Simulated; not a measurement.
**Run report: Re$_{2}$Pb, single-point calculation**

The run: single-point calculation of Re$_{2}$Pb (6 atoms in the cell). Method and program: DFT PBE, scalar-relativistic, plane waves, PAW, no spin polarisation.

The structure was made by swapping elements on the sites of another compound; it need not be a known phase. It belongs to a series of runs on one base structure; here: cubic Laves (C15) type (Fd-3m, No. 227). Figures and captions count atoms from 1; the log counts them from 0 in places.

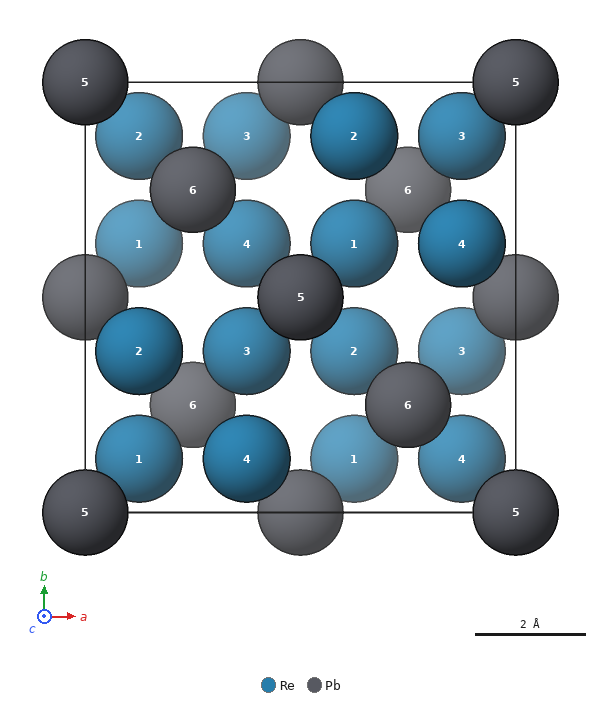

**Figure 1.** The structure as given in the input (spheres-only view of the cell 4 times as large as that of the calculation, set on its symmetry axes, along the c axis; atoms are numbered from 1 in the order of the input).

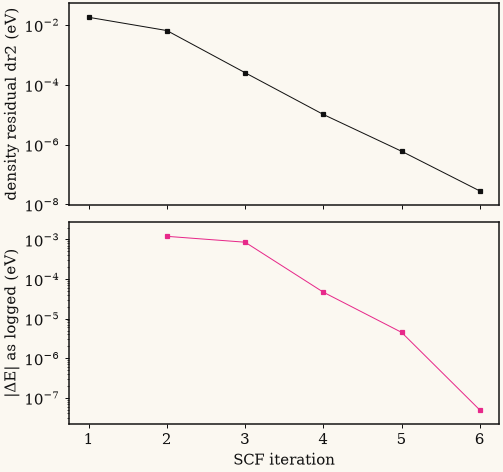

**Figure 2.** Convergence of the self-consistent field: density residual dr2 and size of the energy change against the SCF iteration. The residual falls at every step.

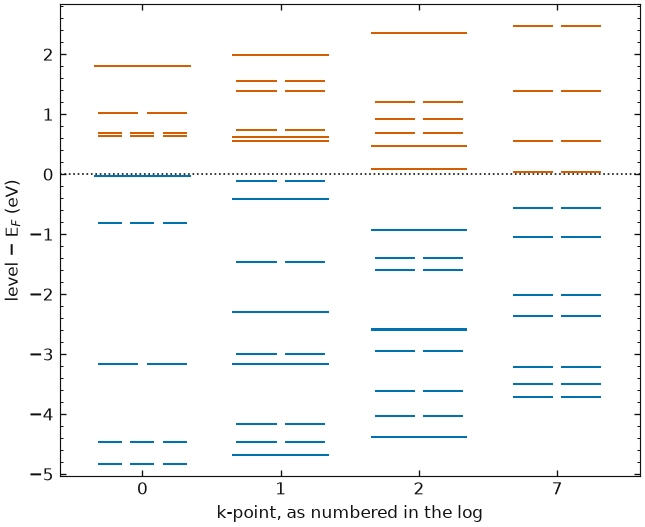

**Figure 3.** Kohn–Sham levels near the Fermi level (dotted) at the few k-points that the log prints; levels within 0.02 eV of each other stand side by side. The system is metallic on the full mesh.

The input and output of the run follow.

### Input file
```yaml
crystal:
  lattice:
    - [0.0, 3.9166848685, 3.9166848685]
    - [3.9166848685, 0.0, 3.9166848685]
    - [3.9166848685, 3.9166848685, 0.0]
  atoms:
    - { symbol: Re, position: [0.625, 0.625, 0.625] }
    - { symbol: Re, position: [0.125, 0.625, 0.625] }
    - { symbol: Re, position: [0.625, 0.625, 0.125] }
    - { symbol: Re, position: [0.625, 0.125, 0.625] }
    - { symbol: Pb, position: [0.0, 0.0, 0.0] }
    - { symbol: Pb, position: [0.25, 0.25, 0.25] }
basis:
  ecutwfc: 420
kpoints:
  mp_grid: { grid: [4, 4, 4] }
hamiltonian:
  xc: pbe
scf:
  occupations: { method: gaussian, width: 0.1 }
  lower_state_search: "off"
output:
  forces: true
  stress: true
  eigenvalues: true
```

Launched with:
```bash
dft run input.yaml --threads 1 --pin off --max-ram 2560MiB --backend cpu --events-out ev --progress --plain --runs-dir out
```

### What the program printed
```
Engine: dft, x86_64-unknown-linux-gnu
Pseudopotentials: kind: paw
Pseudopotential: Re, paw, valence charge 15, recommended cutoff 420 eV (normal), Re.paw
Pseudopotential: Pb, paw, valence charge 14, recommended cutoff 420 eV (normal), Pb.paw
Functional definition: PBE
  parameter kappa = 0.804
  parameter beta = 0.06672455060314922
  exchange = pbe_x(kappa = kappa, mu = beta*pi^2/3)
  correlation = pbe_c(beta = beta)
Crystal: 6 atoms, lattice volume = 120.167 Å³
Basis set: ecut = 420 eV, 2397 PW (Γ), exchange–correlation on 80×80×80 points (8 copies of the dense FFT grid, shifted against one another)
Bands: 53, of which v1, the nominal top of the filled ones, is band 44 counted from 1 (43 counted from 0)
Symmetry: 48 space group operations
Space group: Fd-3m (ITA 227), of the structure as read, at distance tolerance 4.9e-5 Å
k-points: 8 of 64
Non-local potential: Re, projectors of the file, l = 0: 3, l = 1: 2, l = 2: 2, l = 3: 1
Non-local potential: Pb, projectors of the file, l = 0: 2, l = 1: 2, l = 2: 2, l = 3: 2
PAW form: soft (Blöchl's): semilocal exchange-correlation on the pseudo side does not see the compensation charge
PAW one-centre angular grid: Re, 590 points (default); XC on 64 Gauss nodes
PAW one-centre angular grid: Pb, 590 points (default); XC on 64 Gauss nodes
Initial density: superposition of atomic densities (neutral atoms: chi_scale 0, normalization atom), corrected by the library's trained network
Initial wavefunctions: pseudopotential atomic-orbital guess
Functional: x = pbe(κ = 0.804, μ = 0.2195149727645171), c = pbe(β = 0.06672455060314922)
SCF iter   1: F=—  HF=-67279.445285 eV  |F-HF|=—  |Δ(HF+E_count)|=         —  Δρ=5.84e-3  dr2=1.79e-2  ethr=1.77e-3  ⟨swp⟩=6.4  Hψ=1563  notcnv=0
preconditioner: auto → Kerker (q_TF=auto, 2.590 Å⁻¹)  [metal: Δε(μ)=0.064 eV  Ē_g=9.638 eV  σ=0.100 eV  W_gap=0.34  n_scr=26 (ndim 8)  ℏωp=25.3 eV  f_vac=0.000  D(μ)=6.09/eV (n_scr^D=58)]
SCF iter   2: F=—  HF=-67279.444086 eV  |F-HF|=—  |Δ(HF+E_count)|=   1.20e-3  Δρ=3.21e-3  dr2=6.45e-3  ethr=2.04e-5  ⟨swp⟩=2.4  Hψ=657  notcnv=0
SCF iter   3: F=—  HF=-67279.443234 eV  |F-HF|=—  |Δ(HF+E_count)|=   8.53e-4  Δρ=4.49e-4  dr2=2.51e-4  ethr=7.33e-6  ⟨swp⟩=2.6  Hψ=649  notcnv=0
SCF iter   4: F=—  HF=-67279.443187 eV  |F-HF|=—  |Δ(HF+E_count)|=   4.65e-5  Δρ=9.87e-5  dr2=1.01e-5  ethr=2.85e-7  ⟨swp⟩=2.0  Hψ=504  notcnv=0
SCF iter   5: F=—  HF=-67279.443183 eV  |F-HF|=—  |Δ(HF+E_count)|=   4.49e-6  Δρ=1.87e-5  dr2=5.95e-7  ethr=1.15e-8  ⟨swp⟩=2.0  Hψ=545  notcnv=0
SCF iter   6: F=-67279.443183 eV  HF=-67279.443183 eV  |F-HF|=1.21e-8  |Δ(HF+E_count)|=   4.90e-8  Δρ=4.11e-6  dr2=2.80e-8  ethr=1.14e-10  ⟨swp⟩=9.6  Hψ=1816  notcnv=0
SCF 1 converged in 6 iterations: F = -67279.443183 eV  dr2 = 2.80e-8
  greatest PAW one-centre occupation: 1.000 electrons in one spin orbital (limit 2), on the Re atom at site 3 (counted from 0), in its partial waves of l = 0
SCF converged after 6 iterations
Free energy (F): -67279.443183 eV
Harris-Foulkes:  -67279.443183 eV  (|F-HF|=1.21e-8)
Internal energy: -67279.412322 eV  (E = F + TS)
E sigma→0 (E₀):  -67279.427752 eV
Entropy (-TS):   -0.030860 eV (-5.143 meV/atom)
Fermi energy:    17.389838 eV
--- Per-component energies (eV) ---
  E_band       = -577.262017
  E_kinetic    = 2721.790925
  E_local      = -5819.994899  (includes V_loc(G=0)·N_el)
  E_nonlocal   = 904.961587
  E_hartree    = 2166.643688
  E_xc         = -2045.485541
  E_vxc        = -1466.329612  (∫ρ·V_xc dr)
  E_paw        = -55453.031988  (= ΣΔE_a)
  E_vpaw       = -1250.980067  (= ΣTr[D̂ρ^β])
  E_aug_tail   = -0.000191  (compensation charges beyond the density's cutoff)
  E_ewald      = -9754.295904
  E_smearing   = -0.030860  (= −TS)
  E_closure    = 0.000000  (closes the sum)
  Σ components = -67279.443183   (vs F -67279.443183, Δ=0.00e0)
--- Forces (eV/Å), atoms counted from 1 ---
  atom   1  Re     0.00000000    -0.00000000    -0.00000000
  atom   2  Re     0.00000000     0.00000000     0.00000000
  atom   3  Re     0.00000000    -0.00000000     0.00000000
  atom   4  Re     0.00000000    -0.00000000    -0.00000000
  atom   5  Pb     0.00000000     0.00000000    -0.00000000
  atom   6  Pb     0.00000000    -0.00000000     0.00000000
  max |Σ_I F_I| component: 4.63e-17 eV/Å
--- Stress (GPa, compression-positive) ---
      -10.310714      -0.000000      -0.000000
       -0.000000     -10.310714       0.000000
       -0.000000       0.000000     -10.310714
  P = ⅓ Tr σ = -10.3107 GPa (-103.107 kbar)
--- Band table (eV; the first three rows and the last of 8) ---
  k-point 0: bands = ["-62.7719", "-62.7015", "-62.7015", "-62.7015", "-25.2542", "-24.8240", "-24.8240", "-24.8240", "-24.6939", "-24.6939", "-24.3711", "-24.3711", "-24.3711", "-24.2715", "-24.2715", "-24.2715", "0.6169", "0.6169", "0.6169", "0.6427", "0.6427", "0.8060", "0.8060", "0.8078", "0.8078", "0.8078", "6.0372", "10.4512", "11.1146", "12.5547", "12.5547", "12.5547", "12.9194", "12.9194", "12.9194", "14.2243", "14.2243", "16.5687", "16.5687", "16.5687", "17.3598", "18.0252", "18.0252", "18.0252", "18.0695", "18.0695", "18.0695", "18.4039", "18.4039", "19.1965", "20.7724", "20.7724", "21.0819"]
  k-point 1: bands = ["-62.7646", "-62.7089", "-62.7015", "-62.7015", "-25.1760", "-24.7951", "-24.7913", "-24.7913", "-24.6682", "-24.6682", "-24.4203", "-24.4203", "-24.3895", "-24.3710", "-24.2837", "-24.2837", "0.6024", "0.6024", "0.6258", "0.6616", "0.6616", "0.7806", "0.7806", "0.7915", "0.8266", "0.8266", "6.5398", "9.8419", "10.7580", "12.7011", "12.9183", "12.9183", "13.2232", "13.2232", "14.2314", "14.3924", "14.3924", "15.0973", "15.9317", "15.9317", "16.9690", "17.2795", "17.2795", "17.9403", "18.0021", "18.1237", "18.1237", "18.7731", "18.7731", "18.9382", "18.9382", "19.3843", "21.1308"]
  k-point 2: bands = ["-62.7544", "-62.7192", "-62.7015", "-62.7015", "-25.0893", "-24.7666", "-24.7666", "-24.6457", "-24.6365", "-24.5659", "-24.5659", "-24.5440", "-24.5440", "-24.3710", "-24.2903", "-24.2903", "0.6039", "0.6039", "0.6221", "0.6613", "0.6613", "0.7745", "0.7745", "0.7877", "0.8291", "0.8291", "7.4980", "8.6140", "10.7757", "13.0156", "13.3594", "13.3594", "13.7710", "13.7710", "14.4341", "14.4341", "14.7925", "14.8138", "15.7897", "15.7897", "15.9924", "15.9924", "16.4517", "17.4787", "17.8590", "18.0802", "18.0802", "18.3076", "18.3076", "18.5853", "18.5853", "19.7429", "21.2819"]
  k-point 7: bands = ["-62.7368", "-62.7368", "-62.7015", "-62.7015", "-24.8981", "-24.8981", "-24.7011", "-24.7011", "-24.5831", "-24.5831", "-24.5716", "-24.5716", "-24.4373", "-24.4373", "-24.3524", "-24.3524", "0.5758", "0.5758", "0.6851", "0.6851", "0.7130", "0.7130", "0.7404", "0.7404", "0.8560", "0.8560", "8.3112", "8.3112", "11.3962", "11.3962", "13.6749", "13.6749", "13.8951", "13.8951", "14.1690", "14.1690", "15.0328", "15.0328", "15.3738", "15.3738", "16.3365", "16.3365", "16.8269", "16.8269", "17.4325", "17.4325", "17.9438", "17.9438", "18.7758", "18.7758", "19.8688", "19.8688", "20.2726"]
```

### Key numbers

```csv
quantity,value
outcome,converged
space group (tolerance 0.01 Å),Fd-3m (227)
electrons treated,88
free energy,−67279.4432 eV
Fermi energy,17.390 eV
gap on the k-point mesh,none (metallic)
pressure,−10.31 GPa
largest force (length of the vector),under 0.001 eV/Å
hardware,"1 thread of Intel Xeon (Granite Rapids), 192 GiB of memory available, shared host"
wall time,1.6 s
peak memory,0.45 GiB
```

### Notes

Spin–orbit coupling is left out, which matters for Pb and Re. The cell is under a tension of 10.3 GPa at this level, so it is not at its equilibrium volume.
